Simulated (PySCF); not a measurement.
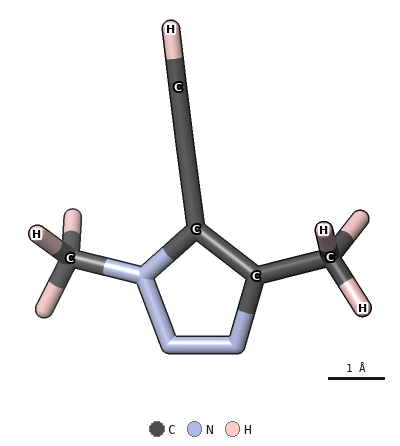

Figure 1. The input geometry (stick view, seen at a tilt). Bond lengths as drawn: C–C 1.20 to 1.48 Å, C–H 1.05 to 1.09 Å, C–N 1.34 to 1.43 Å and N–N 1.28 to 1.32 Å.

Excited-state calculation, with input and output: C6H7N3

C6H7N3, SMILES C#Cc1c(C)nnn1C, computed with TDDFT KT2/pcSseg-0, vertical, gas phase, core orbitals frozen in the response (PySCF 2.14.0).

The geometry comes from this level: GFN2-xTB. It belongs to a series of runs on one base structure; here: KT2/pcSseg-0; 25 states.

**Input file**
```
{"job": {"kind": "uv", "xc": "KT2", "basis": "pcSseg-0", "nstates": 25, "ntriplets": 0, "tda": false}, "charge": 0, "multiplicity": 1}
C      0.110040     2.540757    -0.960545
C      0.063566     1.417746    -0.535703
C      0.020269     0.110570    -0.042260
C      1.027372    -0.781272     0.326461
C      2.498929    -0.601085     0.304579
N      0.427511    -1.912277     0.735933
N     -0.846236    -1.787107     0.648617
N     -1.131173    -0.581733     0.182966
C     -2.477338    -0.142127    -0.021833
H      0.158942     3.521155    -1.328903
H      2.785837     0.259887     0.907404
H      2.972812    -1.494558     0.700669
H      2.846320    -0.431788    -0.714227
H     -2.637181     0.119298    -1.069780
H     -3.136206    -0.961127     0.259323
H     -2.691064     0.732603     0.595888
```

The first line tells a small driver script what to run in PySCF; the rest is the geometry in Å.

Hardware: 1 CPU thread, shared host.

Launch command:
```bash
OMP_NUM_THREADS=1 python <driver script> task.json out
```

**Output**
```
coarse grid: 14048 points
cycle   1  E = -402.7753903062  dE =  1.500e+00  |g| = 4.772e-01  |ddm| = 4.724e+00
cycle   2  E = -402.5904769601  dE =  1.849e-01  |g| = 1.021e+00  |ddm| = 2.495e+00
cycle   3  E = -402.8248666549  dE = -2.344e-01  |g| = 2.288e-01  |ddm| = 1.616e+00
cycle   4  E = -402.8365868075  dE = -1.172e-02  |g| = 7.258e-02  |ddm| = 3.321e-01
cycle   5  E = -402.8373605399  dE = -7.737e-04  |g| = 4.592e-02  |ddm| = 1.130e-01
cycle   6  E = -402.8378702167  dE = -5.097e-04  |g| = 1.219e-02  |ddm| = 5.367e-02
cycle   7  E = -402.8379099330  dE = -3.972e-05  |g| = 3.290e-03  |ddm| = 1.913e-02
cycle   8  E = -402.8379121749  dE = -2.242e-06  |g| = 1.011e-03  |ddm| = 4.306e-03
final grid: 137832 points
cycle   9  E = -402.8951496152  dE = -7.770e-05  |g| = 1.536e-02  |ddm| = 6.000e-02
cycle  10  E = -402.8951248280  dE =  2.479e-05  |g| = 1.733e-02  |ddm| = 4.796e-02
cycle  11  E = -402.8951822454  dE = -5.742e-05  |g| = 9.484e-03  |ddm| = 3.343e-02
cycle  12  E = -402.8952091102  dE = -2.686e-05  |g| = 9.742e-04  |ddm| = 1.005e-02
cycle  13  E = -402.8952093013  dE = -1.911e-07  |g| = 5.621e-04  |ddm| = 1.872e-03
cycle  14  E = -402.8952093823  dE = -8.101e-08  |g| = 1.527e-04  |ddm| = 8.409e-04
cycle  15  E = -402.8952093877  dE = -5.403e-09  |g| = 3.331e-05  |ddm| = 1.955e-04
cycle  16  E = -402.8952093879  dE = -2.264e-10  |g| = 7.269e-06  |ddm| = 3.680e-05
```

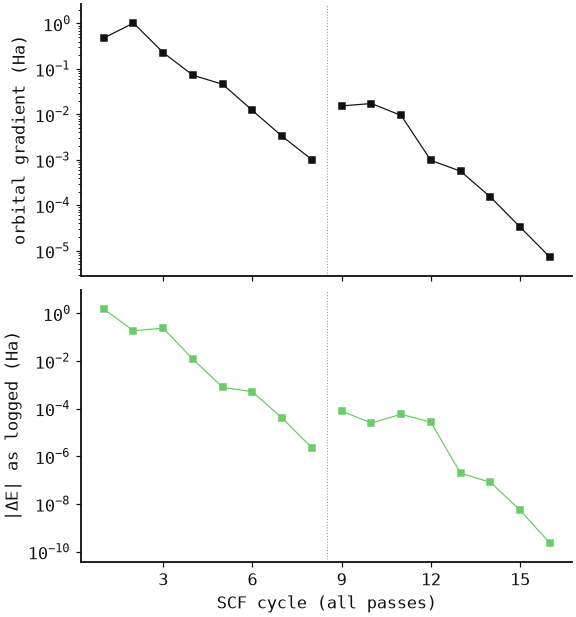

Figure 2. Convergence of the self-consistent field: orbital gradient and size of the energy change against the SCF cycle. The dotted line marks the change from a coarse to the final integration grid. The first 8 cycles use a coarse grid, the final grid takes over at cycle 9, and the field converges after 16 cycles in all.

```
converged SCF energy = -402.8952093879

Static polarisability (au): isotropic 76.018, principal 40.611 80.972 106.472

Singlet excitations
state   eV       nm        f      main configurations
  1   4.2369    292.6   0.00084   H->L 0.98
  2   5.0797    244.1   0.06712   H-1->L 0.67, H->L+1 0.31
  3   5.6597    219.1   0.00025   H-1->L+1 0.99
  4   5.8312    212.6   0.07325   H-2->L 0.58, H->L+1 0.20, H-1->L+2 0.09
  5   5.9714    207.6   0.00033   H-3->L 0.90, H-4->L 0.09
  6   6.0713    204.2   0.00010   H-4->L 0.76, H->L+2 0.16
  7   6.1692    201.0   0.27510   H->L+1 0.42, H-2->L 0.25, H-1->L 0.18
  8   6.4292    192.8   0.01432   H->L+2 0.79, H-4->L 0.14
  9   6.6101    187.6   0.10205   H-1->L+2 0.68, H-5->L 0.16, H-2->L 0.09
 10   6.7686    183.2   0.00188   H-2->L+1 0.98
 11   7.2770    170.4   0.01896   H-5->L 0.43, H-4->L+1 0.35, H-3->L+1 0.11
 12   7.4403    166.6   0.05233   H-3->L+1 0.56, H-5->L 0.19
 13   7.5586    164.0   0.00106   H->L+3 0.94
 14   7.7108    160.8   0.00053   H-1->L+3 0.98
 15   7.7744    159.5   0.00311   H-4->L+2 0.48, H-3->L+2 0.46
 16   7.9383    156.2   0.07649   H-2->L+2 0.49, H->L+4 0.19, H-7->L 0.10
 17   7.9406    156.1   0.00299   H-3->L+2 0.43, H-4->L+2 0.34, H-6->L 0.15
 18   7.9640    155.7   0.01414   H->L+4 0.79, H-2->L+2 0.13
 19   8.0047    154.9   0.00009   H-6->L 0.82, H-4->L+2 0.12
 20   8.1110    152.9   0.00064   H->L+5 0.99
 21   8.1348    152.4   0.00400   H-1->L+4 0.97
 22   8.2244    150.8   0.00037   H-5->L+1 0.84, H->L+6 0.15
 23   8.2735    149.9   0.00032   H->L+6 0.82, H-5->L+1 0.14
 24   8.3460    148.6   0.00110   H-1->L+5 0.98
 25   8.3611    148.3   0.09858   H-1->L+6 0.52, H-4->L+1 0.18, H->L+7 0.12
```

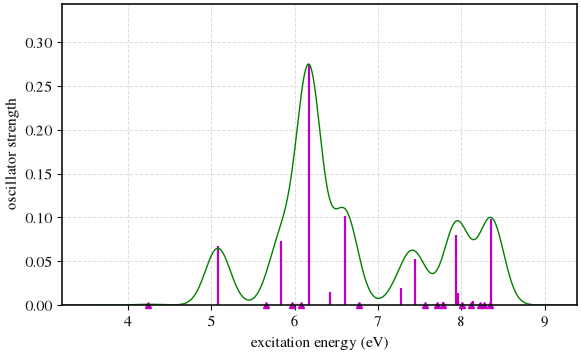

Figure 3. Computed excitations as sticks (degenerate states added up, dark ones marked on the axis), with a Gaussian envelope of 0.35 eV full width at half maximum, scaled to the tallest. Of the 25 states the lowest lies at 4.24 eV (f = 0.001); the strongest line is at 6.17 eV, or 201 nm (f = 0.275).

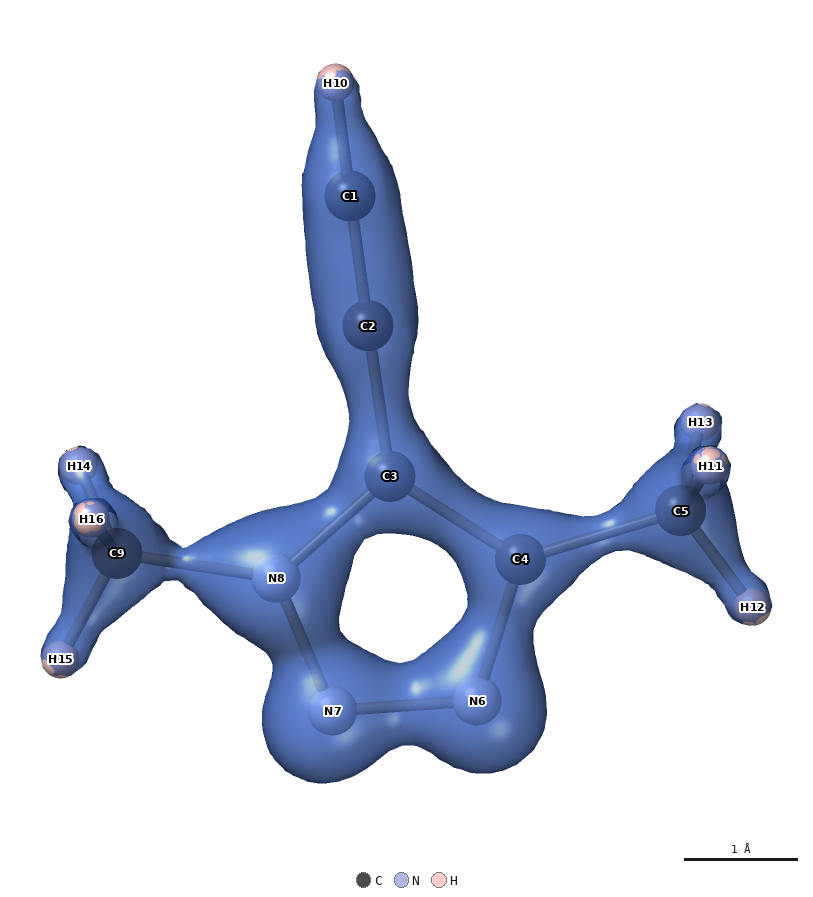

Figure 4. Isosurface of the electron density at 1.5 e/Å³ (blue), seen at a tilt. At this value the surface is in one piece. On the grid the lowest density along these lines, outside the cores, is 2.7 e/Å³ (C–C, 1.20 Å), 2.6 e/Å³ (N–N, 1.28 Å), 2.1 e/Å³ (C–N, 1.34 Å) and 1.9 e/Å³ (C–H, 1.05 Å).

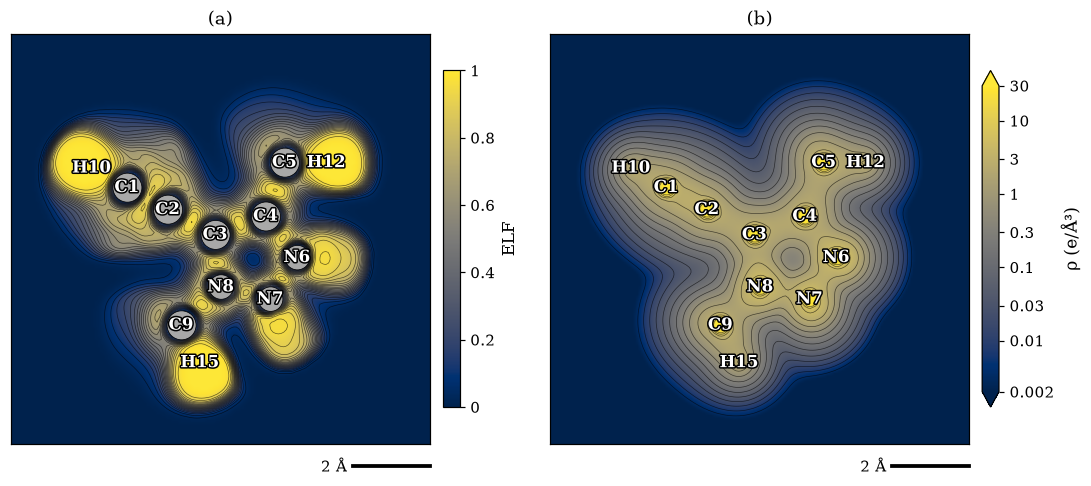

Figure 5. (a) electron localisation function; (b) electron density on the plane of atoms N6, N7 and N8. Grey discs, where drawn, cover atomic cores. Atoms in the plane: C, N and H.

**Results in brief**

| quantity | value |
| --- | --- |
| outcome | converged |
| total energy | −402.895209 hartree |
| HOMO | −5.96 eV |
| LUMO | −1.86 eV |
| dipole moment | 4.44 D |
| mean polarisability | 76.02 a.u. |
| lowest excitation | 4.24 eV |
| wall time | 28 s |
| peak memory | 0.49 GiB |

Settings chosen away from the usual ones: KT2/pcSseg-0; 25 states.

Hardware used: one thread of Arm Neoverse V2. The machine was shared with other jobs.
